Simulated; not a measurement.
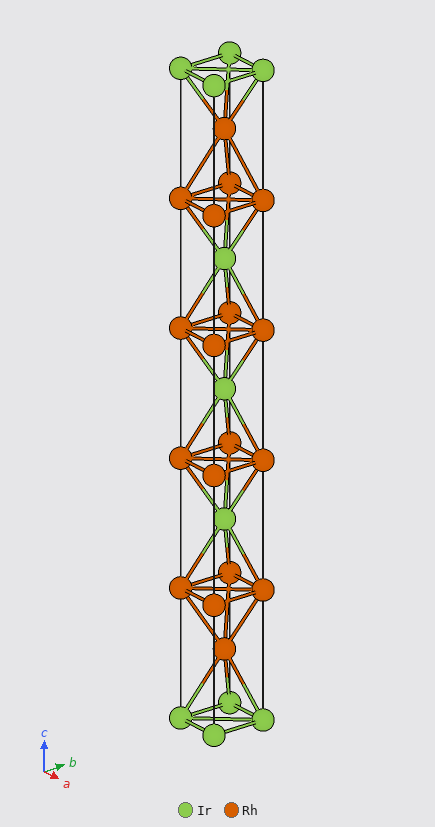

A ball-and-stick rendering, viewed slightly off an axis. The wireframe shows the conventional unit cell.

Ir2Rh3, space group P-6m2 (No. 187), a = 2.735 Å, b = 2.735 Å, c = 22.035 Å, α = 90.00°, β = 90.00°, γ = 120.00°. The cell started as a structure type filled with these elements by a generator (whether the compound takes this form wasn't checked). Earlier steps of the study, as a rule a relaxation of our own, may have changed the cell and positions, so they can lie some per cent off the listed ones. It was the input of a calculation with the program.

This one geometry was computed with an electronic-structure code (DFT, plane waves, PAW) at three levels of theory: PBEsol, r2SCAN and PBE.

> Which level gives the highest pressure at this volume, and what does that say about its equilibrium volume?

Highest: PBE (0.0 GPa), which points to the largest equilibrium volume. Lowest, with the smallest volume: PBEsol (-10.7 GPa). Levels within 0.5 GPa of each other can't be told apart.

> How does the band gap change with the level of theory?

All levels give a metal.

> Collect the results in a table.

| level | cutoff (eV) | k-mesh of the run's cell | gap (eV) | pressure (GPa) |
| --- | --- | --- | --- | --- |
| PBEsol | 420 | 18×18×2 | metal | -10.7 |
| r2SCAN | 500 | 18×18×2 | metal | -6.7 |
| PBE | 420 | 18×18×2 | metal | 0.0 |

Gaps are taken on the k-mesh, the band path or extra points of each run.

Wall times with 10 atoms in the input: PBE single point, 94 s; PBEsol single point, 1.7 min; r2SCAN single point, 2.6 min. They ran on 4 threads of Intel Xeon Platinum 8488C (Sapphire Rapids). Launch command: `dft run input.yaml --threads 4 --pin off --max-ram 8192MiB --backend cpu --events-out ev --progress --plain --runs-dir out`. Each time covers all that its run computed. The hosts were shared, and the program was a development build.
